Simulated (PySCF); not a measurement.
**From one method to the next for RbAs (triplet)**

Aim: see what other levels and later steps give for RbAs (triplet).

Method: method and basis as typed in the scripts; program: PySCF 2.14.0.

10 further runs of the same task are left out: 2 for a known fault of the program, 8 that didn't finish.

**1. The starting structure**

RbAs (triplet): 2 atoms, charge 0, spin multiplicity 3.

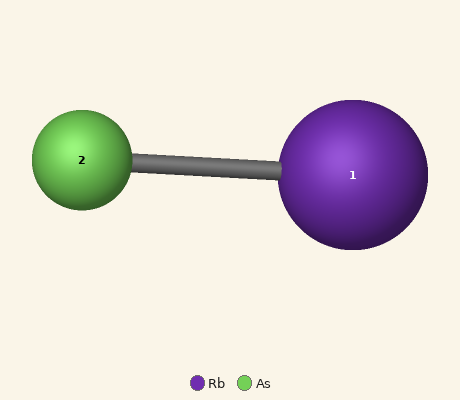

As it starts; rubidium purple, arsenic green; atoms are numbered from 1 in the order of the file.

**2. The base run**

input.py reads:

```python
from pyscf import gto, scf, mcscf

mol = gto.M(
    atom='Rb 0 0 0; As 0 0 2.911',
    basis='sbkjc',
    ecp={'Rb': 'sbkjc', 'As': 'sbkjc'},
    charge=0,
    spin=2,
    symmetry=True,
    verbose=4,
)
mf = scf.ROHF(mol)
mf.kernel()
mc = mcscf.CASSCF(mf, 6, 4)
mc.kernel()
mc.analyze()
mf.dip_moment()
print('orbital energies (hartree):', mf.mo_energy[..., max(0, mol.nelec[1]-3):mol.nelec[0]+3].round(4))
```

The run is started by

```sh
> OMP_NUM_THREADS=1 python input.py
```

Standard output:

```text
PySCF version 2.14.0

[INPUT] verbose = 4
[INPUT] num. atoms = 2
[INPUT] num. electrons = 6
[INPUT] charge = 0
[INPUT] spin (= nelec alpha-beta = 2S) = 2
[INPUT] symmetry True subgroup None
[INPUT] Mole.unit = angstrom
[INPUT] Symbol           X                Y                Z      unit          X                Y                Z       unit  Magmom
[INPUT]  1 Rb     0.000000000000   0.000000000000   0.000000000000 AA    0.000000000000   0.000000000000   0.000000000000 Bohr   0.0
[INPUT]  2 As     0.000000000000   0.000000000000   2.911000000000 AA    0.000000000000   0.000000000000   5.500992748609 Bohr   0.0

nuclear repulsion = 0.908926848024734
point group symmetry = Coov
symmetry origin: [0.         0.         2.59332515]
symmetry axis x: [1. 0. 0.]
symmetry axis y: [0. 1. 0.]
symmetry axis z: [0. 0. 1.]
num. orbitals of irrep A1 = 8
num. orbitals of irrep E1x = 4
num. orbitals of irrep E1y = 4
number of shells = 8
number of NR pGTOs = 36
number of NR cGTOs = 16
basis = sbkjc
ecp = {'Rb': 'sbkjc', 'As': 'sbkjc'}

******** <class 'pyscf.scf.hf_symm.SymAdaptedROHF'> ********
method = SymAdaptedROHF
initial guess = minao
damping factor = 0
level_shift factor = 0
DIIS = <class 'pyscf.scf.diis.CDIIS'>
diis_start_cycle = 1
diis_space = 8
diis_damp = 0
SCF conv_tol = 1e-09
SCF conv_tol_grad = None
SCF max_cycles = 50
direct_scf = True
direct_scf_tol = 1e-13
num. doubly occ = 2  num. singly occ = 2
Freeze 0 electrons in irreps []
    6 free electrons in irreps A1 E1x E1y
Set gradient conv threshold to 3.16228e-05
init E= -5.691152888155
HOMO (E1y) = -0.0999738548194939  LUMO (A1) = -0.0242509314732674
cycle= 1 E= -6.17276926391559  delta_E= -0.482  |g|= 0.0534  |ddm|= 1.34
HOMO (E1y) = -0.0929806885413747  LUMO (A1) = -0.00636129038669442
cycle= 2 E= -6.17625503315079  delta_E= -0.00349  |g|= 0.0233  |ddm|= 0.18
HOMO (E1y) = -0.0676012929021005  LUMO (A1) = -0.00675776254226479
cycle= 3 E= -6.17658784801251  delta_E= -0.000333  |g|= 0.00957  |ddm|= 0.122
HOMO (E1y) = -0.0708719308587463  LUMO (A1) = -0.00734794726000831
cycle= 4 E= -6.17687603882047  delta_E= -0.000288  |g|= 0.00462  |ddm|= 0.0945
HOMO (E1y) = -0.07036366567791  LUMO (A1) = -0.0076460055445261
cycle= 5 E= -6.17696467189892  delta_E= -8.86e-05  |g|= 0.00156  |ddm|= 0.0422
HOMO (E1y) = -0.0694225499431182  LUMO (A1) = -0.00797935457522736
cycle= 6 E= -6.17697507074907  delta_E= -1.04e-05  |g|= 0.000393  |ddm|= 0.0132
HOMO (E1y) = -0.0695278758857833  LUMO (A1) = -0.00802098855517996
cycle= 7 E= -6.17697551058886  delta_E= -4.4e-07  |g|= 0.000114  |ddm|= 0.00282
HOMO (E1y) = -0.0695076568393065  LUMO (A1) = -0.00804580354161244
cycle= 8 E= -6.17697555335138  delta_E= -4.28e-08  |g|= 2.25e-05  |ddm|= 0.000961
HOMO (E1y) = -0.0694994809710159  LUMO (A1) = -0.0080435054159731
cycle= 9 E= -6.17697555508832  delta_E= -1.74e-09  |g|= 2.97e-06  |ddm|= 0.000143
HOMO (E1y) = -0.0695027147187773  LUMO (A1) = -0.00804358813996153
cycle= 10 E= -6.17697555512429  delta_E= -3.6e-11  |g|= 3.55e-07  |ddm|= 2.13e-05
HOMO (E1y) = -0.0695026272303167  LUMO (A1) = -0.00804356432292197
Extra cycle  E= -6.17697555512447  delta_E= -1.85e-13  |g|= 1.67e-07  |ddm|= 2.8e-06
converged SCF energy = -6.17697555512447

******** <class 'pyscf.mcscf.mc1step_symm.SymAdaptedCASSCF'> ********
CAS (3e+1e, 6o), ncore = 1, nvir = 9
max_cycle_macro = 50
max_cycle_micro = 4
conv_tol = 1e-07
conv_tol_grad = None
orbital rotation max_stepsize = 0.02
orbital rotation threshold for CI restart = 0.01
augmented hessian ah_max_cycle = 30
augmented hessian ah_conv_tol = 1e-12
augmented hessian ah_linear dependence = 1e-14
augmented hessian ah_level shift = 1e-08
augmented hessian ah_start_tol = 2.5
augmented hessian ah_start_cycle = 3
augmented hessian ah_grad_trust_region = 3
kf_trust_region = 3
kf_interval = 4
ci_response_space = 4
ci_grad_trust_region = 3
with_dep4 0
natorb = False
canonicalization = True
sorting_mo_energy = False
ao2mo_level = 2
internal_rotation = False
******** <class 'pyscf.fci.direct_spin1_symm.FCISolver'> ********
max. cycles = 50
conv_tol = 1e-08
davidson only = False
linear dependence = 1e-12
level shift = 0.001
max iter space = 12
nroots = 1
pspace_size = 400
spin = None
CI wfn symmetry = None
Symmetries of active orbitals: A1 E1x E1y A1 E1x E1y
Active space CI wfn symmetry = A2
CASCI E = -6.12904372948305  S^2 = 6.0000000
Set conv_tol_grad to 0.000316228
macro iter   1 ( 21 JK    4 micro), CASSCF E = -6.16452771251423  dE = -3.54839830e-02  S^2 = 5.9999999
               |grad[o]|=0.149  |grad[c]|=0.032  |ddm|=0.00129  |maxRot[o]|=0.313
macro iter   2 ( 13 JK    4 micro), CASSCF E = -6.16726329539894  dE = -2.73558288e-03  S^2 = 5.9999999
               |grad[o]|=0.0436  |grad[c]|=0.00281  |ddm|=0.00362  |maxRot[o]|=0.0931
macro iter   3 ( 21 JK    4 micro), CASSCF E = -6.17857475129633  dE = -1.13114559e-02  S^2 = 2.0000000
               |grad[o]|=0.000708  |grad[c]|=0.0015  |ddm|=0.00126  |maxRot[o]|=0.314
macro iter   4 ( 21 JK    4 micro), CASSCF E = -6.18898479174934  dE = -1.04100405e-02  S^2 = 2.0000000
               |grad[o]|=0.055  |grad[c]|= 0.01  |ddm|=0.234  |maxRot[o]|=0.311
macro iter   5 ( 21 JK    4 micro), CASSCF E = -6.19231019423751  dE = -3.32540249e-03  S^2 = 2.0000001
               |grad[o]|=0.0256  |grad[c]|=0.00441  |ddm|=0.109  |maxRot[o]|=0.314
macro iter   6 ( 12 JK    4 micro), CASSCF E = -6.19291071778136  dE = -6.00523544e-04  S^2 = 2.0000000
               |grad[o]|=0.00917  |grad[c]|=0.00183  |ddm|=0.0755  |maxRot[o]|=0.111
macro iter   7 (  9 JK    4 micro), CASSCF E = -6.19294349955237  dE = -3.27817710e-05  S^2 = 2.0000000
               |grad[o]|=0.00186  |grad[c]|=0.000469  |ddm|=0.0204  |maxRot[o]|=0.0326
macro iter   8 (  3 JK    1 micro), CASSCF E = -6.19294436683228  dE = -8.67279917e-07  S^2 = 2.0000000
               |grad[o]|=0.000416  |grad[c]|=0.000236  |ddm|=0.0021  |maxRot[o]|=0.00298
macro iter   9 (  3 JK    1 micro), CASSCF E = -6.19294475490806  dE = -3.88075780e-07  S^2 = 2.0000000
               |grad[o]|=0.000283  |grad[c]|=0.000158  |ddm|=0.00141  |maxRot[o]|=0.00198
macro iter  10 (  3 JK    1 micro), CASSCF E = -6.19294492849703  dE = -1.73588965e-07  S^2 = 2.0000000
               |grad[o]|=0.000189  |grad[c]|=0.000107  |ddm|=0.000792  |maxRot[o]|=0.00134
macro iter  11 (  3 JK    1 micro), CASSCF E = -6.19294499873885  dE = -7.02418275e-08  S^2 = 2.0000000
               |grad[o]|=0.000109  |grad[c]|=7.69e-05  |ddm|=0.000571  |maxRot[o]|=0.00077
1-step CASSCF converged in  11 macro (130 JK  32 micro) steps
CASSCF canonicalization
Density matrix diagonal elements [1.8626141  0.99208662 0.99208662 0.13650058 0.00835604 0.00835604]
CASSCF energy = -6.19294499873885
CASCI E = -6.19294499873885  E(CI) = -2.76485015686897  S^2 = 2.0000000
Natural occ [1.91089262 0.99375517 0.99375517 0.08822206 0.00668749 0.00668749]
Natural orbital (expansion on meta-Lowdin AOs) in CAS space
               #1        #2        #3        #4        #5
0 Rb 5s         -0.45559   0.00000   0.00000   0.79575   0.00000
0 Rb 6s          0.03665   0.00000  -0.00000   0.03655   0.00000
0 Rb 5px         0.00000   0.08220  -0.00000  -0.00000   0.38773
0 Rb 5py         0.00000   0.00000   0.08220  -0.00000   0.00000
0 Rb 5pz         0.01766  -0.00000   0.00000  -0.05306  -0.00000
0 Rb 6px        -0.00000   0.05959  -0.00000   0.00000   0.24084
0 Rb 6py        -0.00000  -0.00000   0.05959   0.00000  -0.00000
0 Rb 6pz         0.07735   0.00000   0.00000  -0.13298   0.00000
1 As 4s          0.07398   0.00000   0.00000  -0.12172  -0.00000
1 As 5s          0.06369  -0.00000   0.00000  -0.10803   0.00000
1 As 4px         0.00000   0.96251   0.00000   0.00000  -0.26961
1 As 4py         0.00000   0.00000   0.96251   0.00000   0.00000
1 As 4pz         0.85898   0.00000   0.00000   0.50759  -0.00000
1 As 5px        -0.00000   0.25153   0.00000  -0.00000   0.84792
1 As 5py        -0.00000   0.00000   0.25153   0.00000   0.00000
1 As 5pz         0.19345  -0.00000  -0.00000  -0.24659   0.00000
               #6
0 Rb 5s          0.00000
0 Rb 6s         -0.00000
0 Rb 5px        -0.00000
0 Rb 5py         0.38773
0 Rb 5pz         0.00000
0 Rb 6px        -0.00000
0 Rb 6py         0.24084
0 Rb 6pz         0.00000
1 As 4s          0.00000
1 As 5s          0.00000
1 As 4px         0.00000
1 As 4py        -0.26961
1 As 4pz         0.00000
1 As 5px         0.00000
1 As 5py         0.84792
1 As 5pz        -0.00000
<mo_coeff-mcscf|mo_coeff-hf>  1      1        0.99758567
<mo_coeff-mcscf|mo_coeff-hf>  2      2        0.99371724
<mo_coeff-mcscf|mo_coeff-hf>  3      3        0.99792303
<mo_coeff-mcscf|mo_coeff-hf>  4      4        0.99792303
<mo_coeff-mcscf|mo_coeff-hf>  5      5        0.81500252
<mo_coeff-mcscf|mo_coeff-hf>  5      12       0.51271348
<mo_coeff-mcscf|mo_coeff-hf>  6      13       0.89768838
<mo_coeff-mcscf|mo_coeff-hf>  7      14       0.89768838
<mo_coeff-mcscf|mo_coeff-hf>  8      8        0.94900001
<mo_coeff-mcscf|mo_coeff-hf>  9      9        0.99445224
<mo_coeff-mcscf|mo_coeff-hf>  10     6       -0.86146565
<mo_coeff-mcscf|mo_coeff-hf>  10     10       0.46614880
<mo_coeff-mcscf|mo_coeff-hf>  11     7       -0.86146565
<mo_coeff-mcscf|mo_coeff-hf>  11     11       0.46614880
<mo_coeff-mcscf|mo_coeff-hf>  12     5       -0.48701389
<mo_coeff-mcscf|mo_coeff-hf>  12     12       0.85345969
<mo_coeff-mcscf|mo_coeff-hf>  13     10       0.84569384
<mo_coeff-mcscf|mo_coeff-hf>  14     11       0.84569384
<mo_coeff-mcscf|mo_coeff-hf>  15     15       0.99929169
<mo_coeff-mcscf|mo_coeff-hf>  16     16       0.99988562
** Largest CI components **
  [alpha occ-orbitals] [beta occ-orbitals]            CI coefficient
  [0 1 2]              [0]                            -0.933052338779
  [0 1 2]              [3]                             0.269934801292
  [1 2 3]              [0]                             0.105310712336
  [1 2 3]              [3]                             0.126927537659
 ** Mulliken pop on meta-lowdin orthogonal AOs  **
 ** Mulliken pop  **
pop of  0 Rb 5s           0.51587
pop of  0 Rb 6s           0.00269
pop of  0 Rb 5px          0.00772
pop of  0 Rb 5py          0.00772
pop of  0 Rb 5pz          0.00275
pop of  0 Rb 6px          0.00392
pop of  0 Rb 6py          0.00392
pop of  0 Rb 6pz          0.01463
pop of  1 As 4s           1.93415
pop of  1 As 5s           0.01774
pop of  1 As 4px          0.92112
pop of  1 As 4py          0.92112
pop of  1 As 4pz          1.43272
pop of  1 As 5px          0.06768
pop of  1 As 5py          0.06768
pop of  1 As 5pz          0.07858
 ** Mulliken atomic charges  **
charge of    0Rb =      0.44079
charge of    1As =     -0.44079
Mulliken spin population analysis on meta-Lowdin AOs:
 ** Mulliken pop on meta-lowdin orthogonal AOs  **
 ** Mulliken pop  **
pop of  0 Rb 5s          -0.12408
pop of  0 Rb 6s           0.00053
pop of  0 Rb 5px          0.00771
pop of  0 Rb 5py          0.00771
pop of  0 Rb 5pz         -0.00031
pop of  0 Rb 6px          0.00391
pop of  0 Rb 6py          0.00391
pop of  0 Rb 6pz         -0.00352
pop of  1 As 4s          -0.00308
pop of  1 As 5s          -0.00236
pop of  1 As 4px          0.90694
pop of  1 As 4py          0.90694
pop of  1 As 4pz          0.17695
pop of  1 As 5px          0.06755
pop of  1 As 5py          0.06755
pop of  1 As 5pz         -0.01634
 ** Mulliken atomic charges  **
charge of    0Rb =      1.10414
charge of    1As =      2.89586
spop of 0 Rb 5s        -0.12408
spop of 0 Rb 6s         0.00053
spop of 0 Rb 5px        0.00771
spop of 0 Rb 5py        0.00771
spop of 0 Rb 5pz       -0.00031
spop of 0 Rb 6px        0.00391
spop of 0 Rb 6py        0.00391
spop of 0 Rb 6pz       -0.00352
spop of 1 As 4s        -0.00308
spop of 1 As 5s        -0.00236
spop of 1 As 4px        0.90694
spop of 1 As 4py        0.90694
spop of 1 As 4pz        0.17695
spop of 1 As 5px        0.06755
spop of 1 As 5py        0.06755
spop of 1 As 5pz       -0.01634
Mulliken atomic spins:
spin of  0Rb =     -0.10414
spin of  1As =      2.10414
Dipole moment(X, Y, Z, Debye):  0.00000,  0.00000, -11.72118
orbital energies (hartree): [-0.6141 -0.1961 -0.0695 -0.0695 -0.008   0.0234  0.0234]
```

It took 1.7 s on 1 thread of Arm Neoverse V2, shared host; peak memory 0.11 GiB.

In short: E(SCF) = -6.176976 Eh, 10 cycles, E(CAS) − E(SCF) = -0.01597 Eh, μ = 11.72 D (of the SCF density).

The bond length is a typed value, not an optimised one. The triplet is typed in the script; nothing here shows that it is the ground state.

Natural occupations of the active orbitals: 1.91, 0.99, 0.99, 0.09, 0.01, 0.01. All lie within 0.1 of a whole number.

**3. SCF alone**

Edit 1 changes step after the SCF: casscf → none.

input.py: that of step 2 with these lines changed.

```diff
@@ -1,2 +1,2 @@
-from pyscf import gto, scf, mcscf
+from pyscf import gto, scf
 
@@ -13,5 +13,2 @@
 mf.kernel()
-mc = mcscf.CASSCF(mf, 6, 4)
-mc.kernel()
-mc.analyze()
 mf.dip_moment()
```

The run is started by

```sh
> OMP_NUM_THREADS=1 python input.py
```

Standard output:

```text
[... 46 set-up lines left out, the same as in an earlier log ...]
init E= -5.691152888155
HOMO (E1y) = -0.0999738548194939  LUMO (A1) = -0.0242509314732674
cycle= 1 E= -6.17276926391559  delta_E= -0.482  |g|= 0.0534  |ddm|= 1.34
HOMO (E1y) = -0.0929806885413747  LUMO (A1) = -0.00636129038669442
cycle= 2 E= -6.17625503315079  delta_E= -0.00349  |g|= 0.0233  |ddm|= 0.18
HOMO (E1y) = -0.0676012929021005  LUMO (A1) = -0.00675776254226479
cycle= 3 E= -6.17658784801251  delta_E= -0.000333  |g|= 0.00957  |ddm|= 0.122
HOMO (E1y) = -0.0708719308587463  LUMO (A1) = -0.00734794726000831
cycle= 4 E= -6.17687603882047  delta_E= -0.000288  |g|= 0.00462  |ddm|= 0.0945
HOMO (E1y) = -0.07036366567791  LUMO (A1) = -0.0076460055445261
cycle= 5 E= -6.17696467189892  delta_E= -8.86e-05  |g|= 0.00156  |ddm|= 0.0422
HOMO (E1y) = -0.0694225499431182  LUMO (A1) = -0.00797935457522736
cycle= 6 E= -6.17697507074907  delta_E= -1.04e-05  |g|= 0.000393  |ddm|= 0.0132
HOMO (E1y) = -0.0695278758857833  LUMO (A1) = -0.00802098855517996
cycle= 7 E= -6.17697551058886  delta_E= -4.4e-07  |g|= 0.000114  |ddm|= 0.00282
HOMO (E1y) = -0.0695076568393065  LUMO (A1) = -0.00804580354161244
cycle= 8 E= -6.17697555335138  delta_E= -4.28e-08  |g|= 2.25e-05  |ddm|= 0.000961
HOMO (E1y) = -0.0694994809710159  LUMO (A1) = -0.0080435054159731
cycle= 9 E= -6.17697555508832  delta_E= -1.74e-09  |g|= 2.97e-06  |ddm|= 0.000143
HOMO (E1y) = -0.0695027147187773  LUMO (A1) = -0.00804358813996153
cycle= 10 E= -6.17697555512429  delta_E= -3.6e-11  |g|= 3.55e-07  |ddm|= 2.13e-05
HOMO (E1y) = -0.0695026272303167  LUMO (A1) = -0.00804356432292197
Extra cycle  E= -6.17697555512447  delta_E= -1.85e-13  |g|= 1.67e-07  |ddm|= 2.8e-06
converged SCF energy = -6.17697555512447
Dipole moment(X, Y, Z, Debye):  0.00000,  0.00000, -11.72118
orbital energies (hartree): [-0.6141 -0.1961 -0.0695 -0.0695 -0.008   0.0234  0.0234]
```

It took 0.62 s on 1 thread of Arm Neoverse V2, shared host; peak memory 0.13 GiB.

Result: E(SCF) = -6.176976 Eh (no change), 10 cycles, μ = 11.72 D.

**4. MP2 (UHF)**

Edit 2 changes step after the SCF: casscf → mp2; SCF type: ROHF → UHF.

input.py reads:

```python
from pyscf import gto, scf, mp

mol = gto.M(
    atom='Rb 0 0 0; As 0 0 2.911',
    basis='sbkjc',
    ecp={'Rb': 'sbkjc', 'As': 'sbkjc'},
    charge=0,
    spin=2,
    symmetry=True,
    verbose=4,
)
mf = scf.UHF(mol)
mf.kernel()
mp.MP2(mf).kernel()
mf.dip_moment()
print('orbital energies (hartree):', [e[max(0, n-3):n+3].round(4) for e, n in zip(mf.mo_energy, mol.nelec)])
```

The run is started by

```sh
> OMP_NUM_THREADS=1 python input.py
```

Standard output:

```text
[lines on the frontier levels of each cycle are left out]
[... 28 set-up lines left out, the same as in an earlier log ...]
******** <class 'pyscf.scf.uhf_symm.SymAdaptedUHF'> ********
method = SymAdaptedUHF
[... 12 set-up lines left out, the same as in an earlier log ...]
number electrons alpha = 4  beta = 2
[... 3 set-up lines left out, the same as in an earlier log ...]
init E= -5.691152888155

cycle= 1 E= -6.17276926391558  delta_E= -0.482  |g|= 0.0438  |ddm|= 1.34
cycle= 2 E= -6.17710313546292  delta_E= -0.00433  |g|= 0.0158  |ddm|= 0.137
cycle= 3 E= -6.17793301695438  delta_E= -0.00083  |g|= 0.00761  |ddm|= 0.0639
cycle= 4 E= -6.17830627245712  delta_E= -0.000373  |g|= 0.00591  |ddm|= 0.0374
cycle= 5 E= -6.1788554760061  delta_E= -0.000549  |g|= 0.00428  |ddm|= 0.0722
cycle= 6 E= -6.17939999719881  delta_E= -0.000545  |g|= 0.00312  |ddm|= 0.102
cycle= 7 E= -6.17987417810808  delta_E= -0.000474  |g|= 0.00249  |ddm|= 0.147
cycle= 8 E= -6.18001272223822  delta_E= -0.000139  |g|= 0.00111  |ddm|= 0.0789
cycle= 9 E= -6.18005975966533  delta_E= -4.7e-05  |g|= 0.000818  |ddm|= 0.0567
cycle= 10 E= -6.18006427628217  delta_E= -4.52e-06  |g|= 0.000309  |ddm|= 0.00974
cycle= 11 E= -6.18006732083486  delta_E= -3.04e-06  |g|= 0.000305  |ddm|= 0.0175
cycle= 12 E= -6.18006765405589  delta_E= -3.33e-07  |g|= 2.27e-05  |ddm|= 0.00217
cycle= 13 E= -6.1800676696424  delta_E= -1.56e-08  |g|= 1.35e-05  |ddm|= 0.00135
cycle= 14 E= -6.18006767026356  delta_E= -6.21e-10  |g|= 1.03e-06  |ddm|= 0.000126
Extra cycle  E= -6.18006767026812  delta_E= -4.56e-12  |g|= 6.85e-07  |ddm|= 4.92e-06
converged SCF energy = -6.18006767026812  <S^2> = 2.3745613  2S+1 = 3.2400996

******** <class 'pyscf.mp.ump2.UMP2'> ********
nocc = (np.int64(4), np.int64(2)), nmo = (16, 16)
E(UMP2) = -6.19394419863995  E_corr = -0.0138765283718313
E(SCS-UMP2) = -6.19442825675199  E_corr = -0.0143605864838763
E_corr(same-spin) = -0.00264374718729378
E_corr(oppo-spin) = -0.0112327811845376
Dipole moment(X, Y, Z, Debye):  0.00000,  0.00000, -5.93874
orbital energies (hartree): [array([-0.3145, -0.3145, -0.3008,  0.0093,  0.0275,  0.0275]), array([-0.5509, -0.1488,  0.0028,  0.0161,  0.0161])]
```

It took 0.75 s on 1 thread of Arm Neoverse V2, shared host.

Result: E(SCF) = -6.180068 Eh (-0.0841 eV from the base), 14 cycles, E(MP2) − E(SCF) = -0.01388 Eh, ⟨S²⟩ = 2.375, μ = 5.94 D (of the SCF density).

⟨S²⟩ = 2.37 against 2.00 for a pure state: the determinant is spin-contaminated.

**5. Stability test (UHF)**

Edit 3 changes step after the SCF: casscf → stability; SCF type: ROHF → UHF; point-group symmetry: on → off.

input.py reads:

```python
from pyscf import gto, scf

mol = gto.M(
    atom='Rb 0 0 0; As 0 0 2.911',
    basis='sbkjc',
    ecp={'Rb': 'sbkjc', 'As': 'sbkjc'},
    charge=0,
    spin=2,
    verbose=4,
)
mf = scf.UHF(mol)
mf.kernel()
mf.stability(internal=True, external=True)
mf.dip_moment()
print('orbital energies (hartree):', [e[max(0, n-3):n+3].round(4) for e, n in zip(mf.mo_energy, mol.nelec)])
```

The run is started by

```sh
> OMP_NUM_THREADS=1 python input.py
```

Standard output:

```text
[... 7 set-up lines left out, the same as in an earlier log ...]
[INPUT] symmetry False subgroup None
[... 12 set-up lines left out, the same as in an earlier log ...]
******** <class 'pyscf.scf.uhf.UHF'> ********
method = UHF
[... 14 set-up lines left out, the same as in an earlier log ...]
init E= -5.691152888155
[... the frontier-level lines of each cycle are left out ...]

cycle= 1 E= -6.17276926391558  delta_E= -0.482  |g|= 0.0438  |ddm|= 1.34
cycle= 2 E= -6.17710313546291  delta_E= -0.00433  |g|= 0.0158  |ddm|= 0.137
cycle= 3 E= -6.17793301695437  delta_E= -0.00083  |g|= 0.00761  |ddm|= 0.0639
cycle= 4 E= -6.17830627245712  delta_E= -0.000373  |g|= 0.00591  |ddm|= 0.0374
cycle= 5 E= -6.17885547600609  delta_E= -0.000549  |g|= 0.00428  |ddm|= 0.0722
cycle= 6 E= -6.17939999719881  delta_E= -0.000545  |g|= 0.00312  |ddm|= 0.102
cycle= 7 E= -6.17987417810808  delta_E= -0.000474  |g|= 0.00249  |ddm|= 0.147
cycle= 8 E= -6.18001272223822  delta_E= -0.000139  |g|= 0.00111  |ddm|= 0.0789
cycle= 9 E= -6.18005975966533  delta_E= -4.7e-05  |g|= 0.000818  |ddm|= 0.0567
cycle= 10 E= -6.18006427628217  delta_E= -4.52e-06  |g|= 0.000309  |ddm|= 0.00974
cycle= 11 E= -6.18006732083485  delta_E= -3.04e-06  |g|= 0.000305  |ddm|= 0.0175
cycle= 12 E= -6.18006765405589  delta_E= -3.33e-07  |g|= 2.27e-05  |ddm|= 0.00217
cycle= 13 E= -6.1800676696424  delta_E= -1.56e-08  |g|= 1.35e-05  |ddm|= 0.00135
cycle= 14 E= -6.18006767026356  delta_E= -6.21e-10  |g|= 1.03e-06  |ddm|= 0.000126
Extra cycle  E= -6.18006767026811  delta_E= -4.56e-12  |g|= 6.85e-07  |ddm|= 4.92e-06
converged SCF energy = -6.18006767026811  <S^2> = 2.3745613  2S+1 = 3.2400996
uhf_internal: lowest eigs of H = [0.0148889  0.01489056 0.0190574 ]
<class 'pyscf.scf.uhf.UHF'> wavefunction is stable in the internal stability analysis
uhf_real2complex: lowest eigs of H = [0.00851331 0.00851394 0.03748468]
<class 'pyscf.scf.uhf.UHF'> wavefunction is stable in the real -> complex stability analysis
uhf_external: lowest eigs of H = [-8.69737822e-08  1.63124952e-02  5.05128499e-02]
<class 'pyscf.scf.uhf.UHF'> wavefunction is stable in the UHF/UKS -> GHF/GKS stability analysis
Dipole moment(X, Y, Z, Debye):  0.00000,  0.00000, -5.93874
orbital energies (hartree): [array([-0.3145, -0.3145, -0.3008,  0.0093,  0.0275,  0.0275]), array([-0.5509, -0.1488,  0.0028,  0.0161,  0.0161])]
```

Run time: 0.82 s. Hardware: 1 thread of Arm Neoverse V2, shared host.

Outcome: E(SCF) = -6.180068 Eh (-0.0841 eV from the base), 14 cycles, ⟨S²⟩ = 2.375, μ = 5.94 D, internal stable; real -> complex stable; UHF/UKS -> GHF/GKS stable.

⟨S²⟩ = 2.37 against 2.00 for a pure state: the determinant is spin-contaminated.

**6. Side by side**

| run | E(SCF) (hartree) | from base (eV) | cycles | gap, α spin (eV) | SCF dipole (D) | after the SCF |
| --- | --- | --- | --- | --- | --- | --- |
| base | -6.176976 | 0 | 10 | n/a | 11.72 | CASSCF correlation -0.435 eV |
| SCF alone | -6.176976 | 0.0000 | 10 | n/a | 11.72 | n/a |
| MP2 (UHF) | -6.180068 | -0.0841 | 14 | 8.44 | 5.94 | MP2 correlation -0.378 eV |
| stability test (UHF) | -6.180068 | -0.0841 | 14 | 8.44 | 5.94 | stable |

Wall time on 1 thread of Arm Neoverse V2, shared host, start-up included: base 1.7 s; SCF alone 0.62 s; MP2 (UHF) 0.75 s; stability test (UHF) 0.82 s.

In words: Total energies from different bases, Hamiltonians or methods carry different errors, so properties are taken as differences within one set-up.
